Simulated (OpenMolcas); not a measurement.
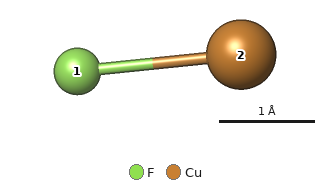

Figure 1. The structure (ball-and-stick view, seen at a tilt; atoms are numbered from 1 in the order of the input). Sticks mark near contacts.

# CuF: excited-state calculation (part 1 of 4)

CuF, SMILES [F][Cu], computed with CASSCF/ANO-RCC-VDZP, DKH2 (OpenMolcas 26.06).

The geometry comes from this level: PBE0-D4/def2-TZVP.

## The input
```
>>> EXPORT MOLCAS_PRINT=2
&GATEWAY
COORD=struct.xyz
BASIS=ANO-RCC-MB
GROUP=NoSym
&SEWARD
&RASSCF
FILEORB=$CurrDir/step1.ScfOrb
SPIN=1
NACTEL=10 0 0
INACTIVE=14
RAS2=9
CIROOT=3 3 1
ORBLISTING=Nothing
>>> COPY $Project.RunFile RUNFIL1
>>> COPY $Project.RasOrb INPORB
&GATEWAY
COORD=struct.xyz
BASIS=ANO-RCC-VDZP
GROUP=NoSym
&SEWARD
>>> COPY $Project.RunFile RUNFIL2
&EXPBAS
&RASSCF
FILEORB=$Project.ExpOrb
SPIN=1
NACTEL=10 0 0
INACTIVE=14
RAS2=9
CIROOT=3 3 1
ORBLISTING=Few
ORBAPPEAR=Compact
```

## File struct.xyz
```
2

F      0.751010    -0.268940     0.377080
Cu    -0.751010     0.268940    -0.377080
```

Hardware: 1 thread of Arm Neoverse V2, 24 GiB of memory available, shared host.

Launched with:
```bash
export MOLCAS_MEM=1860
pymolcas step2.input > step2.log
```

## Output
```
--- Start Module: gateway ---

                                              &GATEWAY

                       available to each process: 1.9 GB of memory, 1 thread

++    Symmetry information:
      ---------------------

                    Character Table for C1

                             E
                    a        1  x, y, xy, Rz, z, xz, Ry, yz, Rx, I
--

++    Basis set information:
      ----------------------

      Basis set label: F.ANO-RCC...2S1P.

      Electronic valence basis set:
      ------------------
      Associated Effective Charge   9.000000 au
      Associated Actual Charge      9.000000 au
      Nuclear Model: Point charge

      Shell  nPrim  nBasis  Cartesian Spherical Contaminant
         s      14       2        X
         p       9       1        X

      Basis set label: CU.ANO-RCC...4S3P1D.

      Electronic valence basis set:
      ------------------
      Associated Effective Charge  29.000000 au
      Associated Actual Charge     29.000000 au
      Nuclear Model: Point charge

      Shell  nPrim  nBasis  Cartesian Spherical Contaminant
         s      21       4        X
         p      15       3        X
         d      10       1                 X
--

++    Molecular structure info:
      -------------------------

                    ************************************************
                    **** Cartesian Coordinates / bohr, angstrom ****
                    ************************************************

     Center  Label                x              y              z                     x              y              z
        1      F1               1.419203      -0.508223       0.712578              0.751010      -0.268940       0.377080
        2      CU2             -1.419203       0.508223      -0.712578             -0.751010       0.268940      -0.377080
--

            Nuclear Potential Energy             78.26594492 au

--- Stop Module: gateway /rc=_RC_ALL_IS_WELL_ ---

--- Start Module: seward ---

                                              &SEWARD

                       available to each process: 1.9 GB of memory, 1 thread

               SEWARD will generate:
                  Multipole Moment integrals up to order  2
                  Kinetic Energy integrals
                  Nuclear Attraction integrals (point charge)
                  One-Electron Hamiltonian integrals
                  Velocity integrals
                  Relativistic Douglas-Kroll-Hess integrals:
                    - Parametrization         : EXP
                    - DKH order of Hamiltonian: 2
                    - DKH order of Properties : 0
                         - multipole moment operators
                         - electric potential operators
                         - contact operators
                  Orbital angular momentum around ( -0.7610   0.2725  -0.3821 )
                  Velocity quadrupole around ( -0.7610   0.2725  -0.3821 )
                  Atomic mean-field integrals
                  Two-Electron Repulsion integrals

                   Integrals are discarded if absolute value <: 1.00E-14
                   Integral cutoff threshold is set to       <: 1.00E-16

            Nuclear Potential Energy             78.26594492 au

      Basis set specifications :
      Symmetry species         a
      Basis functions           23

--- Stop Module: seward /rc=_RC_ALL_IS_WELL_ ---
--- Module seward spent 1 second ---

--- Start Module: rasscf ---

                                              &RASSCF

                       available to each process: 1.9 GB of memory, 1 thread

      Header of the ONEINT file:
      --------------------------

      OrdInt status: non-squared

      Cartesian coordinates in angstrom:
      -----------------------------------------------------
      No.  Label        X            Y            Z
      -----------------------------------------------------
       1   F1         0.75101000  -0.26894000   0.37708000
       2   CU2       -0.75101000   0.26894000  -0.37708000
      -----------------------------------------------------
      Nuclear repulsion energy =   78.26594492

++    Wave function specifications:
      -----------------------------

      Number of closed shell electrons          28
      Number of electrons in active shells      10
      Max number of holes in RAS1 space          0
      Max nr of electrons in RAS3 space          0
      Number of inactive orbitals               14
      Number of active orbitals                  9
      Number of secondary orbitals               0
      Spin quantum number                      0.0
      State symmetry                             1
--

++    Orbital specifications:
      -----------------------

      Symmetry species                           1
                                                 a
      Frozen orbitals                            0
      Inactive orbitals                         14
      Active orbitals                            9
      RAS1 orbitals                              0
      RAS2 orbitals                              9
      RAS3 orbitals                              0
      Secondary orbitals                         0
      Deleted orbitals                           0
      Number of basis functions                 23
--

++    CI expansion specifications:
      ----------------------------

      Number of CSFs                          5292
      Number of spin combinations             8001
      Number of determinants                 15876
      Number of root(s) required                 3
      Root chosen for geometry opt.              3
      CI roots used                              1     2     3
      weights                                0.333 0.333 0.333
      highest root included in the CI            3
      max. size of the explicit Hamiltonian    200
--

++    Optimization specifications:
      ----------------------------

      RASSCF algorithm: Conventional
      Maximum number of macro iterations       200
      Maximum number of SX iterations          100
      Threshold for RASSCF energy            1.000E-08
      Threshold for max MO rotation          1.000E-01
      Threshold for max BLB element          1.000E-04
      Level shift parameter                  5.000E-01
      Make Quasi-Newton update
--

      The MO-coefficients are taken from the file:
      step1.ScfOrb
      Title: SCF orbitals

      Total molecular charge    0.00

      ************************************************************************************************************************
      *                                            Wave function control section                                             *
      ************************************************************************************************************************

                                         RASSCF iterations: Energy and convergence statistics
                                         ----------------------------------------------------

          iter iter root      energy       change     param      element    value   shift minimum  type update hh:mm:ss
 Nr of preliminary CI iterations:   4
      Total energies have been shifted. Add                -1000.00 au
        1   1   20    0  -752.57877719    0.00E+00   1.21E-01*  11  23 1  7.36E-02*  0.28   0.00    SX    NO    0:00:00
        2   3   10    0  -752.58490313   -6.13E-03*  5.92E-02   11  23 1  1.25E-02*  0.26   0.00    SX    NO    0:00:00
        3   3   10    0  -752.58611546   -1.21E-03* -4.31E-02   12  21 1 -6.64E-03*  0.25   0.00    SX    NO    0:00:00
        4   4    9    0  -752.58667062   -5.55E-04* -2.92E-02   12  21 1 -3.87E-03*  0.25   0.00    SX    NO    0:00:00
        5   4    9    0  -752.58700550   -3.35E-04* -9.32E-02   12  17 1  2.87E-03*  0.24   2.50    QN   YES    0:00:00
        6   6    9    0  -752.58796089   -9.55E-04*  9.62E-02   14  23 1 -4.75E-03*  0.23   2.50    LS   YES    0:00:00
        7   5   11    0  -752.58859405   -6.33E-04* -1.90E-01*  12  21 1  6.64E-03*  0.23   2.50    QN   YES    0:00:00
        8   6   10    0  -752.59113645   -2.54E-03*  1.42E-01*  12  21 1  1.09E-02*  0.26   2.50    LS   YES    0:00:00
        9   5   10    0  -752.59353893   -2.40E-03*  2.06E-01*  11  23 1  1.69E-02*  0.31   1.65    QN   YES    0:00:00
       10   5   11    0  -752.59339899    1.40E-04* -8.26E-02   14  23 1  4.02E-02*  0.40   0.53    QN   YES    0:00:00
       11   6   10    0  -752.59518189   -1.78E-03*  9.25E-02   14  23 1  2.46E-02*  0.36   1.92    QN   YES    0:00:00
       12   5    9    0  -752.59656240   -1.38E-03* -8.92E-02   11  23 1  1.02E-02*  0.36   1.88    QN   YES    0:00:00
       13   6   15    0  -752.59755890   -9.96E-04* -2.05E-01*  14  23 1 -8.27E-03*  0.36   1.61    QN   YES    0:00:00
       14   6   12    0  -752.59852676   -9.68E-04*  7.36E-02   14  23 1 -2.93E-02*  0.38   1.02    QN   YES    0:00:00
       15   4   13    0  -752.59929776   -7.71E-04* -8.27E-02   14  23 1 -2.64E-02*  0.36   2.50    LS   YES    0:00:00
       16   4   10    0  -752.60022132   -9.24E-04* -9.00E-02   14  23 1 -2.28E-02*  0.35   2.50    LS   YES    0:00:00
       17   4   13    0  -752.60128433   -1.06E-03* -1.60E-01*  14  23 1 -1.86E-02*  0.33   2.50    QN   YES    0:00:00
       18   5   24    0  -752.60098896    2.95E-04* -1.14E-01*   8  23 1 -5.26E-02*  0.32   0.46    SX   YES    0:00:00
       19   5   24    0  -752.60416987   -3.18E-03* -3.09E-01*   8  23 1 -3.33E-02*  0.29   2.50    QN   YES    0:00:00
       20   6   28    0  -752.61117050   -7.00E-03* -1.40E-01*   8  23 1  3.54E-02*  0.20   1.55    SX   YES    0:00:00
       21   4   13    0  -752.61438524   -3.21E-03* -2.04E-01*   8  23 1  1.51E-02*  0.20   2.50    QN   YES    0:00:00
       22   5    9    0  -752.61763678   -3.25E-03* -7.12E-02    8  23 1  3.96E-03*  0.17   1.45    LS   YES    0:00:00
       23   4    9    0  -752.61803424   -3.97E-04*  4.34E-02    9  18 1  4.07E-03*  0.18   1.38    QN   YES    0:00:00
       24   5    9    0  -752.61811778   -8.35E-05*  4.12E-02    8  23 1 -7.65E-03*  0.18   0.84    QN   YES    0:00:00
       25   5    9    0  -752.61784984    2.68E-04* -3.82E-02    9  18 1  5.24E-03*  0.18  -0.50    LS   YES    0:00:00
       26   4    9    0  -752.61810458   -2.55E-04*  3.69E-02    8  23 1 -7.14E-03*  0.18   2.09    LS   YES    0:00:00
       27   4    9    0  -752.61820044   -9.59E-05* -1.55E-02    8  23 1 -1.35E-02*  0.18   1.14    QN   YES    0:00:00
       28   5    9    0  -752.61828377   -8.33E-05*  1.81E-02    8  23 1 -9.10E-03*  0.18   2.26    LS   YES    0:00:00
       29   5    8    0  -752.61832073   -3.70E-05*  1.23E-02    8  23 1 -3.87E-03*  0.18   1.07    QN   YES    0:00:00
       30   8    8    0  -752.61835655   -3.58E-05*  1.30E-02    8  23 1 -2.81E-03*  0.18   2.11    LS   YES    0:00:00
       31   8    8    0  -752.61837042   -1.39E-05* -8.02E-03   12  21 1 -1.78E-03*  0.18   1.06    QN   YES    0:00:00
       32  10    8    0  -752.61839210   -2.17E-05* -4.37E-02    8  23 1 -1.70E-03*  0.18   2.50    QN   YES    0:00:00
       33  11    9    0  -752.61846952   -7.74E-05* -4.11E-02   11  23 1 -1.57E-03*  0.18   1.65    QN   YES    0:00:00
       34   9    9    0  -752.61852137   -5.19E-05* -7.57E-02   11  23 1 -2.29E-03*  0.18   2.45    QN   YES    0:00:00
       35  10    9    0  -752.61861425   -9.29E-05* -1.35E-01*  11  23 1 -2.75E-03*  0.18   2.50    QN   YES    0:00:00
       36   9   10    0  -752.61878265   -1.68E-04* -2.05E-01*   8  23 1  7.64E-03*  0.18   2.34    QN   YES    0:00:00
       37   8   12    0  -752.61903885   -2.56E-04* -2.33E-01*   8  23 1  1.56E-02*  0.18   1.76    QN   YES    0:00:00
       38   8   16    0  -752.61931351   -2.75E-04* -1.69E-01*   8  23 1  2.31E-02*  0.17   1.25    QN   YES    0:00:00
       39   8   16    0  -752.61961145   -2.98E-04*  1.22E-01*   8  23 1  2.53E-02*  0.17   1.47    QN   YES    0:00:00
       40   7   18    0  -752.62020680   -5.95E-04*  6.97E-02    8  23 1  2.16E-02*  0.16   2.36    QN   YES    0:00:00
       41   6   18    0  -752.62114623   -9.39E-04*  5.00E-02    8  23 1  1.23E-02*  0.16   1.95    LS   YES    0:00:00
       42   6   19    0  -752.62142931   -2.83E-04*  2.74E-02   11  23 1  1.03E-02*  0.16   1.37    QN   YES    0:00:00
       43   5   18    0  -752.62177028   -3.41E-04*  3.53E-02   11  23 1  7.14E-03*  0.16   2.50    LS   YES    0:00:00
       44   5   16    0  -752.62197498   -2.05E-04*  1.94E-02   12  22 1  5.83E-03*  0.16   1.25    QN   YES    0:00:00
       45   5   15    0  -752.62215014   -1.75E-04* -1.46E-02   13  22 1 -3.22E-03*  0.16   1.80    LS   YES    0:00:00
       46   5   16    0  -752.62219344   -4.33E-05*  1.76E-02   11  23 1 -2.29E-03*  0.16   1.07    QN   YES    0:00:00
       47   7   14    0  -752.62222358   -3.01E-05* -6.62E-03   11  23 1 -1.05E-03*  0.16   1.22    QN   YES    0:00:00
       48   5   13    0  -752.62223359   -1.00E-05*  4.92E-03   12  22 1 -3.58E-04*  0.16   1.28    QN   YES    0:00:00
       49   7   14    0  -752.62223763   -4.04E-06*  6.86E-03    8  23 1  3.48E-04*  0.16   1.96    QN   YES    0:00:00
       50   8   14    0  -752.62224182   -4.19E-06*  7.54E-03    8  23 1  4.88E-04*  0.16   1.63    QN   YES    0:00:00
       51   8   12    0  -752.62224459   -2.77E-06*  5.01E-03    8  23 1  3.64E-04*  0.16   1.74    QN   YES    0:00:00
       52   7   12    0  -752.62224633   -1.74E-06*  1.89E-03   13  21 1  2.29E-04*  0.16   1.45    QN   YES    0:00:00
       53   6   12    0  -752.62224688   -5.51E-07* -8.88E-04    8  23 1 -1.28E-04*  0.16   1.41    QN   YES    0:00:00
       54   6   11    0  -752.62224708   -1.95E-07*  1.63E-03    8  23 1 -1.98E-04*  0.16   1.75    QN   YES    0:00:00
       55   7   11    0  -752.62224725   -1.69E-07*  2.86E-03    8  23 1 -2.17E-04*  0.16   1.99    QN   YES    0:00:00
       56   7   11    0  -752.62224744   -1.98E-07*  3.28E-03    8  23 1 -1.69E-04*  0.16   1.84    QN   YES    0:00:00
       57   7   11    0  -752.62224762   -1.79E-07*  2.57E-03    8  23 1 -7.64E-05   0.16   1.70    QN   YES    0:00:00
       58   7   10    0  -752.62224774   -1.16E-07* -1.04E-03   12  21 1  5.71E-05   0.16   1.52    QN   YES    0:00:00
       59   6    9    0  -752.62224779   -4.63E-08* -2.65E-04    8  23 1  3.72E-05   0.16   1.39    QN   YES    0:00:00
       60   3    8    0  -752.62224780   -1.09E-08*  2.39E-04    8  23 1  2.23E-05   0.16   1.23    QN   YES    0:00:00
       61   3    8    0  -752.62224780   -2.32E-09   3.44E-04   14  23 1  7.32E-06   0.16   1.02    QN   YES    0:00:00
      Convergence after 61 iterations
       62   4    8    0  -752.62224780   -4.18E-10   3.44E-04   12  22 1 -6.81E-06   0.16   1.02    QN   YES    0:00:00

      ************************************************************************************************************************
                                                      Wave function printout:
                       occupation of active orbitals, and spin coupling of open shells (u,d: Spin up or down)
      ************************************************************************************************************************

      Note: transformation to natural orbitals
      has been made, which may change the order of the CSFs.

      printout of CI-coefficients larger than  0.05 for root  1
      energy=   -1752.674830
      conf/sym  111111111     Coeff  Weight
             1  222220000  -0.89527 0.80151
             3  222202000   0.06410 0.00411
            12  22220u00d   0.06696 0.00448
            16  222u2d000  -0.39748 0.15799
           100  2u22udd00   0.05270 0.00278

      printout of CI-coefficients larger than  0.05 for root  2
      energy=   -1752.602043
      conf/sym  111111111     Coeff  Weight
            56  22u22d000   0.96993 0.94076
           137  u222d2000   0.08674 0.00752
           157  u222du00d   0.06762 0.00457
           158  u222ud00d  -0.06216 0.00386
           901  uu222dd00  -0.06215 0.00386

      printout of CI-coefficients larger than  0.05 for root  3
      energy=   -1752.589871
      conf/sym  111111111     Coeff  Weight
             1  222220000   0.40154 0.16123
             3  222202000   0.05515 0.00304
            16  222u2d000  -0.89082 0.79357
            36  222u2000d   0.07771 0.00604
            37  222udu00d   0.06822 0.00465

      Natural orbitals and occupation numbers for root  1
      sym 1:   1.988304   1.988879   1.997459   1.971067   1.954684   0.066558   0.013160   0.015394   0.004496

      Natural orbitals and occupation numbers for root  2
      sym 1:   1.958029   1.984957   1.030092   1.991178   1.966712   1.005945   0.018309   0.017830   0.026949

      Natural orbitals and occupation numbers for root  3
      sym 1:   1.988287   1.988832   1.997474   1.521427   1.968223   0.480969   0.013770   0.016390   0.024629

      ************************************************************************************************************************
      *                                                    Final results                                                     *
      ************************************************************************************************************************

++    Final optimization conditions:
      ------------------------------

      Average CI energy                           -1752.62224780
      RASSCF energy for state  3                  -1752.58987130
      Super-CI energy                                -0.00000000
      RASSCF energy change                            0.00000000
      Max change in MO coefficients              -2.947E-04
      Max non-diagonal density matrix element     3.437E-04
      Maximum BLB matrix element                 -6.810E-06
      (orbital pair  12,  22 in symmetry   1)
      Norm of electronic gradient            3.999E-02
--

      Final state energy(ies):
      ------------------------

::    RASSCF root number  1 Total energy:  -1752.67482950
::    RASSCF root number  2 Total energy:  -1752.60204260
::    RASSCF root number  3 Total energy:  -1752.58987130
      Von Neumann Entropy (Root   1) =  0.35616

      Mulliken population analysis for root number:  1
      -----------------------------------------------

++    Molecular charges:
      ------------------

      Mulliken charges per centre
      ---------------------------

                F1      CU2
      Total    9.4890 28.5110

      N-E     -0.4890  0.4890

      Total electronic charge=   38.000000

      Total            charge=   -0.000000
--
```

Cost: the OpenMolcas run behind this (2 atoms in its input) took 23 s on one thread of Arm Neoverse V2. The machine was shared with other jobs, which can slow a run.
